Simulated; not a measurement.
**Run report: Cu8Te, single-point calculation**

The run: single-point calculation of Cu8Te. Method and program: RKS B2PLYP/STO-3G.

The geometry comes from this level: r2SCAN-D4/def2-SVP.

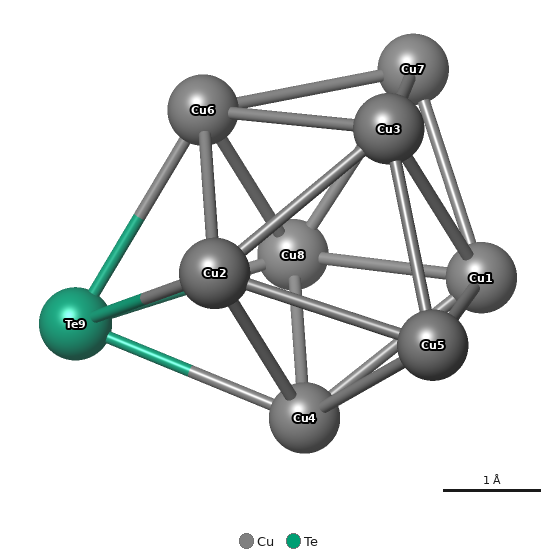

Figure 1. The input geometry (ball-and-stick view, seen at a tilt; atoms are numbered from 1 in the order of the input). Sticks mark near contacts. Bond lengths as drawn: Cu–Cu 2.36 to 2.46 Å and Cu–Te 2.63 Å.

The input:
```yaml
crystal:
  periodic: [false, false, false]
  atoms:
    - {symbol: Cu, position_ang: [-1.729883, -0.493045, -0.467951]}
    - {symbol: Cu, position_ang: [1.490311, -0.887183, 0.514743]}
    - {symbol: Cu, position_ang: [0.421408, -0.839925, -1.603751]}
    - {symbol: Cu, position_ang: [-0.597206, -0.550739, 1.616914]}
    - {symbol: Cu, position_ang: [-0.356687, -2.346626, 0.041042]}
    - {symbol: Cu, position_ang: [1.214045, 1.179072, -0.640269]}
    - {symbol: Cu, position_ang: [-0.823802, 1.144134, -1.909977]}
    - {symbol: Cu, position_ang: [-0.873480, 1.515593, 0.461857]}
    - {symbol: Te, position_ang: [1.255314, 1.278729, 1.987401]}
basis:
  gaussian: {orbitals: STO-3G}
hamiltonian: {xc: {name: B2PLYP}, dispersion: d4}
scf: {omitted_lower_state_checks: [starts]}
output: {forces: true}
```

Hardware: 4 threads of Arm Neoverse V1, 23 GiB of memory available, shared host.

Command:
```bash
dft run in.yaml --threads 4 --pin off --events-out ev --progress --plain --max-ram 6963MiB
```

What the program printed:
```
Error: invalid value for `hamiltonian.dispersion`: no damping is tabulated for this functional; type it, or the functional that lends it
```

Outcome:

| quantity | value |
| --- | --- |
| outcome | refused by the program |

Diagnosis:

This input holds a deliberate fault: damping. The program refused the input: “invalid value for `hamiltonian.dispersion`: no damping is tabulated for this functional; type it, or the functional that lends it”

Timing: the run behind this (9 atoms in its input) lasted 0.05 s of wall time on 4 threads of Arm Neoverse V1. The machine was shared, so the time is rough. The program was a development build.
